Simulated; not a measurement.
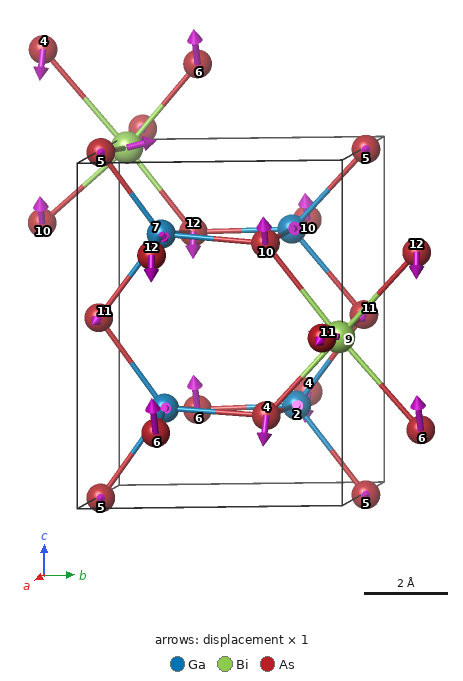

This is a relaxation of a crystal of Ga2BiAs3 (built on the Li2HfO3-12 type type). The starting structure is drawn; purple arrows show the displacements (the part carried along by the change of the cell is left out), at their true length.

Style: ball-and-stick. Shown: the cell of the calculation, reduced to other axes, slightly off an axis. Lengths and directions refer to the drawn axes.

Case: shaken.

Theory: DFT, PBEsol, plane waves, PAW. (plane-wave cutoff 420 eV; k-point mesh 4 × 4 × 2; occupations fermi dirac; smearing width 0.05 eV; no spin polarisation; cell and atoms relaxed; force threshold 0.01 eV/Å; at most 120 steps)

### What did the optimiser do to the structure, and how much energy did it gain?

The energy falls by 130 meV per atom in 13 accepted moves (17 points after the start). The largest force component goes from 1.1 to 0.0096 eV/Å. The pressure goes from 1.84 to 0.01 GPa. The line search rejected the trial steps at points 6, 11 of the run, counted from 0. At 2 points the geometry stayed and the basis and grid were re-selected for the new cell (energy shift of 0.5 meV per atom at most each time). The largest move relative to the cell is that of an As atom, 0.99 Å along [1 0 2]. By element the largest moves are As 0.99 Å, Bi 0.81 Å, Ga 0.41 Å. The drawn cell changes as follows: a 5.556 → 6.192 Å (+11.5 %), b 6.640 → 6.334 Å (−4.6 %), c 8.454 → 8.217 Å (−2.8 %), α 90.7° → 90.0°, γ 114.2° → 119.3°; the volume changes by −1.1 %. Some distances before and after: As–As 4.365 → 2.694 Å, As–As 4.255 → 2.694 Å, As–Ga 2.720 → 3.835 Å, As–Ga 2.806 → 3.836 Å. Near contacts open: As–Ga (2.72 → 3.84 Å), As–Ga (2.81 → 3.84 Å). Bond angles that change, for instance: Ga–As–Bi 133.3° → 85.4°, Ga–As–Bi 132.1° → 85.3°, As–Bi–As 177.1° → 130.4°. The space group (tolerance 0.01 Å) goes from P1 (No. 1) to Ama2 (No. 40). Cost: 2.7 min on 1 × NVIDIA H100 80GB HBM3 with 2 threads of AMD EPYC 7R13 Processor (Zen 3), on a shared host, peak memory 1.4 GiB.

Limits of the set-up: the k-point mesh may be coarse for a cell with partly filled bands.
